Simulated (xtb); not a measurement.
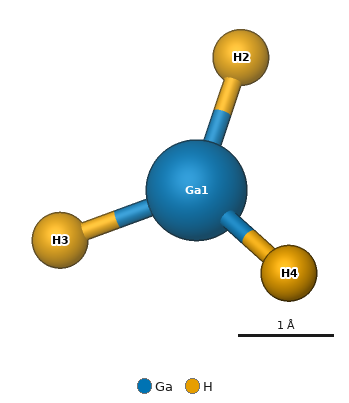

Figure 1. The structure as given in the input (ball-and-stick view, seen at a tilt; atoms are numbered from 1 in the order of the input). Sticks mark near contacts.

# GaH3: energy and gradient calculation

- system: GaH3
- method: GFN2-xTB (xtb 6.7.1)

The geometry comes from this level: GFN2-xTB.

**Input file (geom.xyz)**
```
4

Ga    -0.000160     0.000060     0.001280
H      1.566090    -0.029140     0.013370
H     -0.757820     1.371010    -0.018620
H     -0.808110    -1.341930     0.003970
```

**File xtb.inp**
```
$chrg 0
$spin 0
$end
```

Command:
```bash
xtb --grad --input xtb.inp --gfn2 -- geom.xyz | tee geom.out
```

**What the program printed**
```
* xtb version 6.7.1
   ID    Z sym.   atoms
    1   31 Ga     1
    2    1 H      2-4

           -------------------------------------------------
          |                Calculation Setup                |
           -------------------------------------------------

          program call               : xtb --grad --input xtb.inp --gfn2 -- geom.xyz
          coordinate file            : geom.xyz
          omp threads                :                     1

           -------------------------------------------------
          |                 G F N 2 - x T B                 |
           -------------------------------------------------

      * Hamiltonian:
        H0-scaling (s, p, d)           1.850000    2.230000    2.230000
        zeta-weighting                 0.500000
      * Dispersion:
        s8                             2.700000
        a1                             0.520000
        a2                             5.000000
        s9                             5.000000
      * Repulsion:
        kExp                           1.500000    1.000000
        rExp                           1.000000
      * Coulomb:
        alpha                          2.000000
        third order                    shell-resolved
        anisotropic                    true
        a3                             3.000000
        a5                             4.000000
        cn-shift                       1.200000
        cn-exp                         4.000000
        max-rad                        5.000000

          ...................................................
          :                      SETUP                      :
          :.................................................:
          :  # basis functions                  13          :
          :  # atomic orbitals                  12          :
          :  # shells                            6          :
          :  # electrons                         6          :
          :  max. iterations                   250          :
          :  Hamiltonian                  GFN2-xTB          :
          :  restarted?                      false          :
          :  GBSA solvation                  false          :
          :  PC potential                    false          :
          :  electronic temp.          300.0000000     K    :
          :  accuracy                    1.0000000          :
          :  -> integral cutoff          0.2500000E+02      :
          :  -> integral neglect         0.1000000E-07      :
          :  -> SCF convergence          0.1000000E-05 Eh   :
          :  -> wf. convergence          0.1000000E-03 e    :
          :  Broyden damping             0.4000000          :
          :  net charge                          0          :
          :  unpaired electrons                  0          :
          ...................................................

 iter      E             dE          RMSdq      gap      omega  full diag
   1     -2.6407803 -0.264078E+01  0.282E+01    6.54       0.0  T
   2     -2.6898205 -0.490401E-01  0.167E+01    5.79       1.0  T
   3     -2.6894086  0.411907E-03  0.130E+00    5.47       1.0  T
   4     -2.6925401 -0.313149E-02  0.819E-01    5.73       1.0  T
   5     -2.6927165 -0.176399E-03  0.189E-01    5.69       1.0  T
   6     -2.6927231 -0.664101E-05  0.521E-02    5.69       1.0  T
   7     -2.6927245 -0.141017E-05  0.408E-03    5.69      12.3  T
   8     -2.6927245 -0.485858E-08  0.545E-04    5.69      91.7  T
   9     -2.6927245 -0.453984E-09  0.186E-05    5.69    2692.7  T

   *** convergence criteria satisfied after 9 iterations ***

         #    Occupation            Energy/Eh            Energy/eV
      -------------------------------------------------------------
         1        2.0000           -0.5794832             -15.7685
         2        2.0000           -0.4338700             -11.8062
         3        2.0000           -0.4338500             -11.8057 (HOMO)
         4                         -0.2248352              -6.1181 (LUMO)
         5                         -0.2113926              -5.7523
         6                         -0.1219822              -3.3193
         7                         -0.1219253              -3.3178
         8                         -0.0679898              -1.8501
       ...                                ...                  ...
        12                          1.0789756              29.3604
      -------------------------------------------------------------
                  HL-Gap            0.2090149 Eh            5.6876 eV
             Fermi-level           -0.3293426 Eh           -8.9619 eV

 SCC (total)                   0 d,  0 h,  0 min,  0.002 sec
 SCC setup                      ...        0 min,  0.000 sec (  3.810%)
 Dispersion                     ...        0 min,  0.000 sec (  1.477%)
 classical contributions        ...        0 min,  0.000 sec (  0.759%)
 integral evaluation            ...        0 min,  0.000 sec ( 12.790%)
 iterations                     ...        0 min,  0.001 sec ( 61.113%)
 molecular gradient             ...        0 min,  0.000 sec ( 14.031%)
 printout                       ...        0 min,  0.000 sec (  4.865%)

         :::::::::::::::::::::::::::::::::::::::::::::::::::::
         ::                     SUMMARY                     ::
         :::::::::::::::::::::::::::::::::::::::::::::::::::::
         :: total energy              -2.681360719914 Eh    ::
         :: gradient norm              0.000106146617 Eh/a0 ::
         :: HOMO-LUMO gap              5.687583958245 eV    ::
         ::.................................................::
         :: SCC energy                -2.692724494052 Eh    ::
         :: -> isotropic ES            0.014049469815 Eh    ::
         :: -> anisotropic ES          0.002751564761 Eh    ::
         :: -> anisotropic XC         -0.000273545226 Eh    ::
         :: -> dispersion             -0.000996140809 Eh    ::
         :: repulsion energy           0.011363774138 Eh    ::
         :: add. restraining           0.000000000000 Eh    ::
         :: total charge              -0.000000000000 e     ::
         :::::::::::::::::::::::::::::::::::::::::::::::::::::

           -------------------------------------------------
          |                Property Printout                |
           -------------------------------------------------

    * Orbital Energies and Occupations

         #    Occupation            Energy/Eh            Energy/eV
      -------------------------------------------------------------
         1        2.0000           -0.5794832             -15.7685
         2        2.0000           -0.4338700             -11.8062
         3        2.0000           -0.4338500             -11.8057 (HOMO)
         4                         -0.2248352              -6.1181 (LUMO)
         5                         -0.2113926              -5.7523
         6                         -0.1219822              -3.3193
         7                         -0.1219253              -3.3178
         8                         -0.0679898              -1.8501
         9                         -0.0679883              -1.8501
        10                          0.4235999              11.5267
        11                          1.0787877              29.3553
        12                          1.0789756              29.3604
      -------------------------------------------------------------
                  HL-Gap            0.2090149 Eh            5.6876 eV
             Fermi-level           -0.3293426 Eh           -8.9619 eV

     #   Z          covCN         q      C6AA      α(0)
     1  31 Ga       2.703     0.233   212.832    32.716
     2   1 H        0.901    -0.078     4.847     3.444
     3   1 H        0.901    -0.078     4.845     3.444
     4   1 H        0.901    -0.078     4.845     3.444

 Mol. C6AA /au·bohr⁶  :        440.676311
 Mol. C8AA /au·bohr⁸  :      31244.978162
 Mol. α(0) /au        :         43.048128

Wiberg/Mayer (AO) data.
largest (>0.10) Wiberg bond orders for each atom

 ---------------------------------------------------------------------------
     #   Z sym  total        # sym  WBO       # sym  WBO       # sym  WBO
 ---------------------------------------------------------------------------
     1  31 Ga   2.411 --     2 H    0.804     4 H    0.804     3 H    0.804
     2   1 H    0.994 --     1 Ga   0.804
     3   1 H    0.994 --     1 Ga   0.804
     4   1 H    0.994 --     1 Ga   0.804
 ---------------------------------------------------------------------------

Topologies differ in total number of bonds
Writing topology from bond orders to xtbtopo.mol

molecular dipole:
                 x           y           z       tot (Debye)
 q only:       -0.000       0.000       0.001
   full:       -0.001       0.000       0.003       0.009
molecular quadrupole (traceless):
                xx          xy          yy          xz          yz          zz
 q only:       -0.510       0.000      -0.509      -0.013       0.013       1.019
  q+dip:       -0.195      -0.000      -0.193      -0.005       0.005       0.388
   full:       -2.297      -0.000      -2.297      -0.060       0.058       4.594

           -------------------------------------------------
          | TOTAL ENERGY               -2.681360719914 Eh   |
          | GRADIENT NORM               0.000106146617 Eh/α |
          | HOMO-LUMO GAP               5.687583958245 eV   |
           -------------------------------------------------

------------------------------------------------------------------------
------------------------------------------------------------------------
 total:
 *  cpu-time:     0 d,  0 h,  0 min,  0.011 sec
 * ratio c/w:     1.000 speedup
 SCF:
 *  cpu-time:     0 d,  0 h,  0 min,  0.002 sec
 * ratio c/w:     1.000 speedup
```

**Standard error**
```
normal termination of xtb
```

**Key numbers**

| quantity | value |
| --- | --- |
| outcome | converged |
| electrons treated | 6 |
| total energy | −2.681361 hartree |
| dispersion energy | −0.000996 hartree |
| basis functions | 13 |
| largest force | 0.005 eV/Å |
| HOMO | −11.81 eV |
| LUMO | −6.12 eV |
| dipole moment | 0.01 D |
| hardware | 1 thread of Intel Xeon @ 2.50GHz (Skylake/Cascade Lake), 128 GiB of memory available, shared host |
| peak memory | 0.071 GiB |
